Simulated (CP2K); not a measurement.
# 2-methylfuran: bond lengths and angles

2-methylfuran (C₅H₆O), its geometry optimised with PBE in CP2K. Hydrogen atoms carry no label.

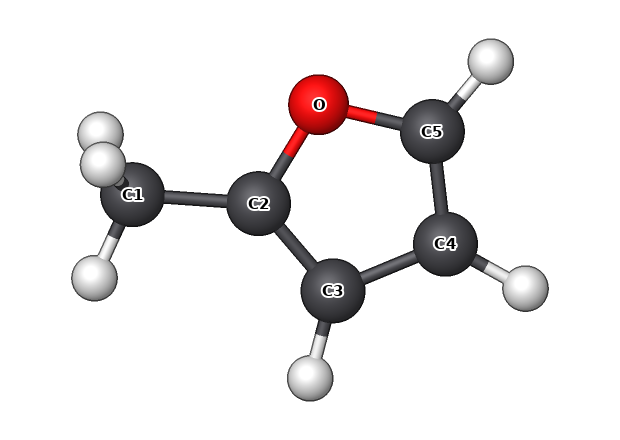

All atoms other than hydrogen lie in one plane, to within 0.01 Å. Among the bonds without hydrogen the shortest is a C–C bond with 1.364 Å, the longest a C–C bond with 1.486 Å.

| bond | length (Å) |
| --- | --- |
| C1–C2 | 1.486 |
| C2–C3 | 1.369 |
| C2–O | 1.381 |
| C3–C4 | 1.435 |
| C4–C5 | 1.364 |
| C5–O | 1.378 |

| angle | degrees |
| --- | --- |
| C1–C2–C3 | 134.2 |
| C1–C2–O | 116.4 |
| C3–C2–O | 109.4 |
| C2–C3–C4 | 107.0 |
| C3–C4–C5 | 106.3 |
| C4–C5–O | 110.2 |
| C2–O–C5 | 107.0 |

Measured cost: 3.2 min on 2 threads of Arm Neoverse V1, shared host (CP2K, relaxation, PBE, C5H6O, 12 atoms, basis TZV2P-MOLOPT).
